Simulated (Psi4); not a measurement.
Single-point calculation of ZnHOF

System: ZnHOF, SMILES [OH][Zn][F].
Method: CASSCF/def2-SVP, RHF (Psi4 1.11).

The run did not end well. The geometry comes from this level: PBE0-D4/def2-TZVP.

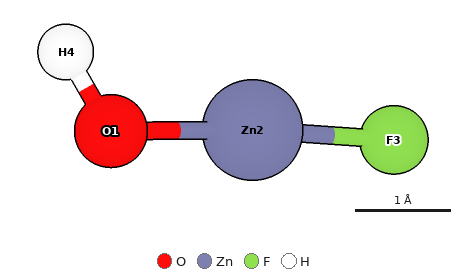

The input geometry (ball-and-stick view, seen at a tilt; atoms are numbered from 1 in the order of the input). Sticks mark near contacts.

### Input (run.py)
```python
import psi4

psi4.set_memory('1600 MB')
psi4.set_num_threads(1)
psi4.set_output_file('fhozn.out', False)

m = psi4.geometry("""
O     -1.142400     0.290900    -0.276000
Zn     0.408800    -0.296000     0.310600
F      1.882200    -0.937700     0.974300
H     -1.093100     0.882500    -1.029300
symmetry c1
""")

psi4.set_options({
    'basis': 'def2-SVP',
    'reference': 'rhf',
    'puream': True,
    'scf_type': 'df',
    'restricted_docc': [20],
    'active': [8],
    'mcscf_type': 'df',
    'mcscf_maxiter': 80,
    'mcscf_r_convergence': 0.0001,
    'mcscf_e_convergence': 1e-06,
    'nat_orbs': True,
})

e_tot = psi4.energy('casscf', molecule=m)
print('E =', round(e_tot, 9))
for k, v in sorted(psi4.core.scalar_variables().items()):
    print(f'{k:45s} {v:18.10f}')
```

Run on 1 thread of Intel Xeon (Granite Rapids), 64 GiB of memory available, shared host.

Run as:
```bash
python run.py
```

### Log
```
Psi4 1.11 release

   => Loading Basis Set <=

    Name: DEF2-SVP
    Role: ORBITAL
    Keyword: BASIS

         ---------------------------------------------------------
                                   SCF
                              RHF Reference
                        1 Threads,   1525 MiB Core
         ---------------------------------------------------------

  ==> Geometry <==

    Molecular point group: c1
    Full point group: C1

    Geometry (in Angstrom), charge = 0, multiplicity = 1:

       Center              X                  Y                   Z               Mass
    ------------   -----------------  -----------------  -----------------  -----------------
         O           -1.567884464065     0.603072655984    -0.605375474381    15.994914619570
         ZN          -0.016684464065     0.016172655984    -0.018775474381    63.929142010000
         F            1.456715535935    -0.625527344016     0.644924525619    18.998403162730
         H           -1.518584464065     1.194672655984    -1.358675474381     1.007825032230

  Running in c1 symmetry.

  Rotational constants: A =     23.74460  B =      0.15103  C =      0.15007 [cm^-1]
  Rotational constants: A = 711845.34412  B =   4527.68968  C =   4499.07334 [MHz]
  Nuclear repulsion =  177.670500911699264

  Charge       = 0
  Multiplicity = 1
  Electrons    = 48
  Nalpha       = 24
  Nbeta        = 24

  ==> Algorithm <==

  SCF Algorithm Type is DF.
  DIIS enabled.
  MOM disabled.
  Fractional occupation disabled.
  Guess Type is SAD.
  Energy threshold   = 1.00e-08
  Density threshold  = 1.00e-08
  Integral threshold = 1.00e-12

  ==> Primary Basis <==

  Basis Set: DEF2-SVP
    Blend: DEF2-SVP
    Number of shells: 26
    Number of basis functions: 64
    Number of Cartesian functions: 71
    Spherical Harmonics?: true
    Max angular momentum: 3

   => Loading Basis Set <=

    Name: (DEF2-SVP AUX)
    Role: JKFIT
    Keyword: DF_BASIS_SCF

  ==> Integral Setup <==

  DFHelper Memory: AOs need 0.016 GiB; user supplied 1.118 GiB.
  SCF_SUBTYPE=INCORE selected. In-core MEM_DF algorithm will be used.
  Using in-core AOs.

  ==> MemDFJK: Density-Fitted J/K Matrices <==

    J tasked:                   Yes
    K tasked:                   Yes
    wK tasked:                   No
    Memory [MiB]:              1144
    Algorithm:                 Core
    Schwarz Cutoff:           1E-12
    Mask sparsity (%):       1.5625
    Fitting Condition:        1E-10

   => Auxiliary Basis Set <=

  Basis Set: (DEF2-SVP AUX)
    Blend: DEF2-UNIVERSAL-JKFIT
    Number of shells: 114
    Number of basis functions: 436
    Number of Cartesian functions: 583
    Spherical Harmonics?: true
    Max angular momentum: 6

  Minimum eigenvalue in the overlap matrix is 3.3033472610E-02.
  Reciprocal condition number of the overlap matrix is 9.1665370691E-03.
    Using symmetric orthogonalization.

  ==> Pre-Iterations <==

  SCF Guess: Superposition of Atomic Densities via on-the-fly atomic UHF (no occupation information).

   -------------------------
    Irrep   Nso     Nmo
   -------------------------
     A         64      64
   -------------------------
    Total      64      64
   -------------------------

  ==> Iterations <==

                           Total Energy        Delta E     RMS |[F,P]|

   @DF-RHF iter SAD: -1947.78656939065536   -1.94779e+03   0.00000e+00
   @DF-RHF iter   1: -1951.01662525468623   -3.23006e+00   3.14266e-02 DIIS/ADIIS
   @DF-RHF iter   2: -1950.67522521605906    3.41400e-01   4.24340e-02 DIIS/ADIIS
   @DF-RHF iter   3: -1952.32587457873160   -1.65065e+00   1.50076e-03 DIIS/ADIIS
   @DF-RHF iter   4: -1952.33228558240080   -6.41100e-03   5.37243e-04 DIIS/ADIIS
   @DF-RHF iter   5: -1952.33303588879357   -7.50306e-04   2.24675e-04 DIIS/ADIIS
   @DF-RHF iter   6: -1952.33324697058811   -2.11082e-04   7.18606e-05 DIIS
   @DF-RHF iter   7: -1952.33327564734736   -2.86768e-05   1.64109e-05 DIIS
   @DF-RHF iter   8: -1952.33327673639360   -1.08905e-06   6.61081e-06 DIIS
   @DF-RHF iter   9: -1952.33327683478728   -9.83937e-08   1.32259e-06 DIIS
   @DF-RHF iter  10: -1952.33327684458482   -9.79753e-09   3.64687e-07 DIIS
   @DF-RHF iter  11: -1952.33327684548294   -8.98126e-10   7.68876e-08 DIIS
   @DF-RHF iter  12: -1952.33327684552205   -3.91083e-11   2.10581e-08 DIIS
   @DF-RHF iter  13: -1952.33327684552432   -2.27374e-12   5.84068e-09 DIIS
  Energy and wave function converged.

  ==> Post-Iterations <==

    Orbital Energies [Eh]
    ---------------------

    Doubly Occupied:

       1A   -353.331112     2A    -44.401505     3A    -38.980229
       4A    -38.979924     5A    -38.973908     6A    -26.189708
       7A    -20.515818     8A     -5.689701     9A     -3.899304
      10A     -3.898591    11A     -3.894780    12A     -1.443149
      13A     -1.254649    14A     -0.849332    15A     -0.847914
      16A     -0.844639    17A     -0.844617    18A     -0.835863
      19A     -0.614065    20A     -0.567285    21A     -0.557926
      22A     -0.555728    23A     -0.480955    24A     -0.466782

    Virtual:

      25A      0.051737    26A      0.205396    27A      0.218172
      28A      0.229170    29A      0.279708    30A      0.558260
      31A      0.881248    32A      1.224406    33A      1.237421
      34A      1.303131    35A      1.479548    36A      1.485920
      37A      1.517247    38A      1.564297    39A      1.584407
      40A      1.596490    41A      1.682276    42A      1.760874
      43A      1.843055    44A      1.861224    45A      2.064609
      46A      2.204516    47A      2.596381    48A      3.085581
      49A      3.182673    50A      3.378691    51A      3.410102
      52A      3.543077    53A      3.543086    54A      3.595177
      55A      3.602302    56A      4.006233    57A      4.142809
      58A      7.013764    59A      7.013764    60A      7.020719
      61A      7.020757    62A      7.032517    63A      7.034628
      64A      7.094210

    Final Occupation by Irrep:
              A
    DOCC [    24 ]
    NA   [    24 ]
    NB   [    24 ]

  @DF-RHF Final Energy: -1952.33327684552432

   => Energetics <=

    Nuclear Repulsion Energy =            177.6705009116992642
    One-Electron Energy =               -3082.1725890125344449
    Two-Electron Energy =                 952.1688112553106293
    Total Energy =                      -1952.3332768455243240

Computation Completed

Properties will be evaluated at   0.000000,   0.000000,   0.000000 [a0]

Properties computed using the SCF density matrix

 Multipole Moments:

 ------------------------------------------------------------------------------------
     Multipole            Electronic (a.u.)      Nuclear  (a.u.)        Total (a.u.)
 ------------------------------------------------------------------------------------

 L = 1.  Multiply by 2.5417464519 to convert [e a0] to [Debye]
 Dipole X            :          2.6362086           -2.7434180           -0.1072094
 Dipole Y            :         -1.1252225            1.6529198            0.5276973
 Dipole Z            :          1.1586100           -1.8153139           -0.6567039
 Magnitude           :                                                    0.8492458

 ------------------------------------------------------------------------------------

	total time  =          1 seconds =       0.02 minutes
  Constructing Basis Sets for MCSCF...

   => Loading Basis Set <=

    Name: (DEF2-SVP AUX)
    Role: JKFIT
    Keyword: DF_BASIS_SCF

         ---------------------------------------------------------
                Multi-Configurational Self-Consistent Field
                            (a 'D E T C I' module)

         ---------------------------------------------------------

   ==> Parameters <==

    EX LEVEL       =        8      H0 BLOCKSIZE  =     1000
    VAL EX LEVEL   =        0      H0 GUESS SIZE =     1000
    H0COUPLINGSIZE =        0      H0 COUPLING   =       NO
    MAXITER        =       12      NUM PRINT     =       20
    NUM ROOTS      =        1      ICORE         =        1
    PRINT LVL      =        1      FCI           =      YES
    R CONV         = 1.00e-07      MIXED         =      YES
    E CONV         = 1.00e-06      MIXED4        =      YES
    R4S            =       NO      REPL OTF      =       NO
    DIAG METHOD    =      SEM      FOLLOW ROOT   =        0
    PRECONDITIONER = DAVIDSON      UPDATE        = DAVIDSON
    S              =   0.0000      Ms0           =      YES
    GUESS VECTOR   =  H0BLOCK      OPENTYPE      =     NONE
    COLLAPSE SIZE  =        1      HD AVG        = EVANGELISTI
    MAX NUM VECS   =       13      REF SYM       =     AUTO
    IOPEN        =       NO

    EX ALLOW       =  1  1  1  1  1  1  1  1
    STATE AVERAGE  =  0(1.00)

   ==> CI Orbital and Space information <==

   ------------------------------------
               Space    Total     A
   ------------------------------------
                 Nso       64    64
                 Nmo       64    64
               Ndocc       24    24
               Nsocc        0     0
   ------------------------------------
               MCSCF Spaces
   ------------------------------------
         Frozen DOCC        0     0
     Restricted DOCC       20    20
              Active        8     8
     Restricted UOCC       36    36
         Frozen UOCC        0     0
   ------------------------------------

   ==> Setting up CI strings <==

    There are 70 alpha and 70 beta strings
    The CI space requires 4900 (4.90E+03) determinants and 1 blocks

   ==> Setting up DF-MCSCF integrals <==

  DFHelper Memory: AOs need 0.016 GiB; user supplied 1.192 GiB.
  SCF_SUBTYPE=INCORE selected. In-core MEM_DF algorithm will be used.
  Using in-core AOs.

  ==> MemDFJK: Density-Fitted J/K Matrices <==

    J tasked:                   Yes
    K tasked:                   Yes
    wK tasked:                   No
    Memory [MiB]:              1220
    Algorithm:                 Core
    Schwarz Cutoff:           1E-12
    Mask sparsity (%):       1.5625
    Fitting Condition:        1E-10

   => Auxiliary Basis Set <=

  Basis Set: (DEF2-SVP AUX)
    Blend: DEF2-UNIVERSAL-JKFIT
    Number of shells: 114
    Number of basis functions: 436
    Number of Cartesian functions: 583
    Spherical Harmonics?: true
    Max angular momentum: 6

  DFHelper Memory: AOs need 0.016 GiB; user supplied 1.192 GiB.
  SCF_SUBTYPE=INCORE selected. In-core MEM_DF algorithm will be used.
  Using in-core AOs.

   ==> Starting DF-MCSCF iterations <==

           Iter         Total Energy       Delta E   Orb RMS    CI RMS  NCI NORB
   @DF-MCSCF  1:  -1952.336904715994   -3.6279e-03  9.02e-04  9.78e-07    8    1  Initial CI
      Warning! Maxstep = 0.84, scaling to 0.50
   @DF-MCSCF  2:  -1952.366716481508   -2.9812e-02  3.59e-03  4.12e-07   12    1  TS
   @DF-MCSCF  3:  -1952.386966871089   -2.0250e-02  1.74e-03  1.99e-06   11    1  TS
   @DF-MCSCF  4:  -1952.391678587084   -4.7117e-03  9.44e-04  1.10e-06   11    1  TS, DIIS
   @DF-MCSCF  5:  -1952.393054236407   -1.3756e-03  5.12e-04  9.37e-07   11    1  TS, DIIS
   @DF-MCSCF  6:  -1952.393613371176   -5.5913e-04  4.03e-04  4.28e-07   11    1  TS, DIIS
   @DF-MCSCF  7:  -1952.394056482502   -4.4311e-04  2.62e-04  2.59e-07   12    1  TS, DIIS
   @DF-MCSCF  8:  -1952.394334023299   -2.7754e-04  2.02e-04  0.00e+00   12    1  TS, DIIS
   @DF-MCSCF  9:  -1952.394896300209   -5.6228e-04  3.08e-04  0.00e+00   12    1  TS, DIIS
      Warning! Maxstep = 0.57, scaling to 0.50
   @DF-MCSCF 10:  -1952.394742148614    1.5415e-04  2.64e-04  2.77e-07   12    1  TS, DIIS
   @DF-MCSCF 11:  -1952.395389637370   -6.4749e-04  4.80e-04  0.00e+00   12    1  TS, DIIS
      Warning! Maxstep = 0.54, scaling to 0.50
   @DF-MCSCF 12:  -1952.395434478863   -4.4841e-05  4.90e-04  2.70e-07   11    1  TS, DIIS
   @DF-MCSCF 13:  -1952.396126167577   -6.9169e-04  6.59e-04  2.65e-07   12    1  TS, DIIS
      Warning! Maxstep = 0.57, scaling to 0.50
   @DF-MCSCF 14:  -1952.396533009159   -4.0684e-04  7.02e-04  5.30e-07   11    1  TS, DIIS
      Warning! Maxstep = 0.55, scaling to 0.50
   @DF-MCSCF 15:  -1952.396568089296   -3.5080e-05  7.09e-04  3.19e-07   10    1  TS, DIIS
      Warning! Maxstep = 0.51, scaling to 0.50
   @DF-MCSCF 16:  -1952.396467620355    1.0047e-04  6.68e-04  6.92e-07   10    1  TS, DIIS
      Warning! Maxstep = 0.56, scaling to 0.50
   @DF-MCSCF 17:  -1952.396392614512    7.5006e-05  6.68e-04  4.53e-07   10    1  TS, DIIS
      Warning! Maxstep = 0.55, scaling to 0.50
   @DF-MCSCF 18:  -1952.397322125598   -9.2951e-04  8.36e-04  0.00e+00   12    1  TS, DIIS
      Warning! Maxstep = 0.72, scaling to 0.50
   @DF-MCSCF 19:  -1952.399369104469   -2.0470e-03  1.28e-03  8.19e-07   12    1  TS, DIIS
      Warning! Maxstep = 0.51, scaling to 0.50
   @DF-MCSCF 20:  -1952.397646971622    1.7221e-03  1.06e-03  9.87e-07   12    1  TS, DIIS
   @DF-MCSCF 21:  -1952.398438829616   -7.9186e-04  1.22e-03  0.00e+00   12    1  TS, DIIS
      Warning! Maxstep = 0.53, scaling to 0.50
   @DF-MCSCF 22:  -1952.401081162151   -2.6423e-03  1.50e-03  7.78e-07   12    1  TS, DIIS
   @DF-MCSCF 23:  -1952.400888090551    1.9307e-04  1.54e-03  1.40e-06   10    1  TS, DIIS
   @DF-MCSCF 24:  -1952.399838265467    1.0498e-03  1.49e-03  8.78e-07   11    1  TS, DIIS
   @DF-MCSCF 25:  -1952.400214525148   -3.7626e-04  1.45e-03  6.14e-07   10    1  TS, DIIS
   @DF-MCSCF 26:  -1952.398704369686    1.5102e-03  1.35e-03  1.21e-06   10    1  TS, DIIS
   @DF-MCSCF 27:  -1952.400863533586   -2.1592e-03  1.17e-03  9.38e-07   11    1  TS, DIIS
   @DF-MCSCF 28:  -1952.401513544037   -6.5001e-04  1.11e-03  7.37e-07   11    1  TS, DIIS
   @DF-MCSCF 29:  -1952.401013135294    5.0041e-04  1.08e-03  7.35e-07   10    1  TS, DIIS
   @DF-MCSCF 30:  -1952.402874418402   -1.8613e-03  1.21e-03  4.80e-07   11    1  TS, DIIS
   @DF-MCSCF 31:  -1952.404558012080   -1.6836e-03  1.42e-03  7.56e-07   10    1  TS, DIIS
   @DF-MCSCF 32:  -1952.402698338573    1.8597e-03  1.13e-03  7.01e-07   11    1  TS, DIIS
   @DF-MCSCF 33:  -1952.403135421178   -4.3708e-04  1.10e-03  4.92e-07   10    1  TS, DIIS
   @DF-MCSCF 34:  -1952.405811877937   -2.6765e-03  1.11e-03  5.15e-07   10    1  TS, DIIS
   @DF-MCSCF 35:  -1952.407461450835   -1.6496e-03  1.07e-03  7.37e-07    9    1  TS, DIIS
   @DF-MCSCF 36:  -1952.410350142574   -2.8887e-03  1.22e-03  4.25e-07   10    1  TS, DIIS
   @DF-MCSCF 37:  -1952.410432134624   -8.1992e-05  1.24e-03  7.49e-07    8    1  TS, DIIS
   @DF-MCSCF 38:  -1952.411390261076   -9.5813e-04  1.22e-03  6.68e-07    8    1  TS, DIIS
   @DF-MCSCF 39:  -1952.412808346015   -1.4181e-03  1.15e-03  5.28e-07    9    1  TS, DIIS
   @DF-MCSCF 40:  -1952.411496762204    1.3116e-03  7.89e-04  7.55e-07    9    1  TS, DIIS
   @DF-MCSCF 41:  -1952.412670939643   -1.1742e-03  6.60e-04  7.65e-07    8    1  TS, DIIS
   @DF-MCSCF 42:  -1952.414689024304   -2.0181e-03  6.04e-04  3.55e-07    9    1  TS, DIIS
   @DF-MCSCF 43:  -1952.416159941233   -1.4709e-03  6.81e-04  3.99e-07    8    1  TS, DIIS
   @DF-MCSCF 44:  -1952.417074639108   -9.1470e-04  7.61e-04  3.06e-07    8    1  TS, DIIS
   @DF-MCSCF 45:  -1952.415242560865    1.8321e-03  5.87e-04  2.78e-07    9    1  TS, DIIS
   @DF-MCSCF 46:  -1952.414191866215    1.0507e-03  4.57e-04  2.76e-07    9    1  TS, DIIS
   @DF-MCSCF 47:  -1952.413651833201    5.4003e-04  4.08e-04  2.79e-07    9    1  TS, DIIS
   @DF-MCSCF 48:  -1952.413048483040    6.0335e-04  4.68e-04  1.58e-07   10    1  TS, DIIS
   @DF-MCSCF 49:  -1952.413291252353   -2.4277e-04  4.47e-04  3.90e-07    8    1  TS, DIIS
   @DF-MCSCF 50:  -1952.414055347390   -7.6410e-04  4.76e-04  3.39e-07    9    1  TS, DIIS
   @DF-MCSCF 51:  -1952.413975977324    7.9370e-05  4.64e-04  1.96e-07    8    1  TS, DIIS
   @DF-MCSCF 52:  -1952.414163281977   -1.8730e-04  4.93e-04  4.28e-07    7    1  TS, DIIS
   @DF-MCSCF 53:  -1952.413772861165    3.9042e-04  4.00e-04  4.42e-07    8    1  TS, DIIS
   @DF-MCSCF 54:  -1952.413485419769    2.8744e-04  3.17e-04  1.55e-07    9    1  TS, DIIS
   @DF-MCSCF 55:  -1952.413544493877   -5.9074e-05  2.51e-04  9.49e-08    9    1  TS, DIIS
   @DF-MCSCF 56:  -1952.413621914020   -7.7420e-05  2.50e-04  9.88e-08    8    1  TS, DIIS
   @DF-MCSCF 57:  -1952.413991274225   -3.6936e-04  2.48e-04  1.69e-07    9    1  TS, DIIS
   @DF-MCSCF 58:  -1952.414369091707   -3.7782e-04  2.41e-04  1.54e-07    9    1  TS, DIIS
   @DF-MCSCF 59:  -1952.414445708887   -7.6617e-05  2.29e-04  2.23e-07    8    1  TS, DIIS
   @DF-MCSCF 60:  -1952.414532866683   -8.7158e-05  2.31e-04  1.01e-07    8    1  TS, DIIS
   @DF-MCSCF 61:  -1952.414568560034   -3.5693e-05  2.24e-04  1.29e-07    8    1  TS, DIIS
   @DF-MCSCF 62:  -1952.414447893578    1.2067e-04  2.23e-04  1.45e-07    8    1  TS, DIIS
   @DF-MCSCF 63:  -1952.414535462302   -8.7569e-05  2.17e-04  8.61e-08    8    1  TS, DIIS
   @DF-MCSCF 64:  -1952.414273861889    2.6160e-04  2.16e-04  1.38e-07    9    1  TS, DIIS
   @DF-MCSCF 65:  -1952.414344594495   -7.0733e-05  2.22e-04  1.16e-07    8    1  TS, DIIS
   @DF-MCSCF 66:  -1952.414326663295    1.7931e-05  2.20e-04  8.72e-08    8    1  TS, DIIS
   @DF-MCSCF 67:  -1952.414384125802   -5.7463e-05  2.15e-04  8.85e-08    8    1  TS, DIIS
   @DF-MCSCF 68:  -1952.414566632660   -1.8251e-04  2.26e-04  2.11e-07    8    1  TS, DIIS
   @DF-MCSCF 69:  -1952.414792753094   -2.2612e-04  2.30e-04  7.13e-08    9    1  TS, DIIS
   @DF-MCSCF 70:  -1952.414868025792   -7.5273e-05  2.42e-04  1.17e-07    8    1  TS, DIIS
   @DF-MCSCF 71:  -1952.414529714153    3.3831e-04  1.92e-04  2.36e-07    9    1  TS, DIIS
   @DF-MCSCF 72:  -1952.414748709891   -2.1900e-04  1.76e-04  1.04e-07    9    1  TS, DIIS
   @DF-MCSCF 73:  -1952.414800063071   -5.1353e-05  1.72e-04  1.04e-07    8    1  TS, DIIS
   @DF-MCSCF 74:  -1952.414915705863   -1.1564e-04  1.68e-04  5.38e-08    9    1  TS, DIIS
   @DF-MCSCF 75:  -1952.415056155340   -1.4045e-04  1.58e-04  8.04e-08    9    1  TS, DIIS
   @DF-MCSCF 76:  -1952.415132002792   -7.5847e-05  1.51e-04  7.03e-08    9    1  TS, DIIS
   @DF-MCSCF 77:  -1952.415254445249   -1.2244e-04  1.45e-04  7.73e-08    9    1  TS, DIIS
   @DF-MCSCF 78:  -1952.415386644981   -1.3220e-04  1.49e-04  8.04e-08    9    1  TS, DIIS
   @DF-MCSCF 79:  -1952.415424370082   -3.7725e-05  1.46e-04  9.25e-08    8    1  TS, DIIS
   @DF-MCSCF 80:  -1952.415428896419   -4.5263e-06  1.47e-04  1.15e-07    7    1  TS, DIIS
   @DF-MCSCF Final Energy: -1952.415428896418916
```

### Standard output
```
Traceback (most recent call last):
  [frames left out]
psi4.driver.p4util.exceptions.PsiException: MCSCF: Iterations did not converge!
```

### What the run reported

- outcome: not converged
- wall time: 25 s
- peak memory: 0.26 GiB

### What went wrong

The run did not converge: “psi4.driver.p4util.exceptions.PsiException: MCSCF: Iterations did not converge” Its last values are not results. The record of the run, not the program, notes: active space taken by orbital order; may be a local solution.
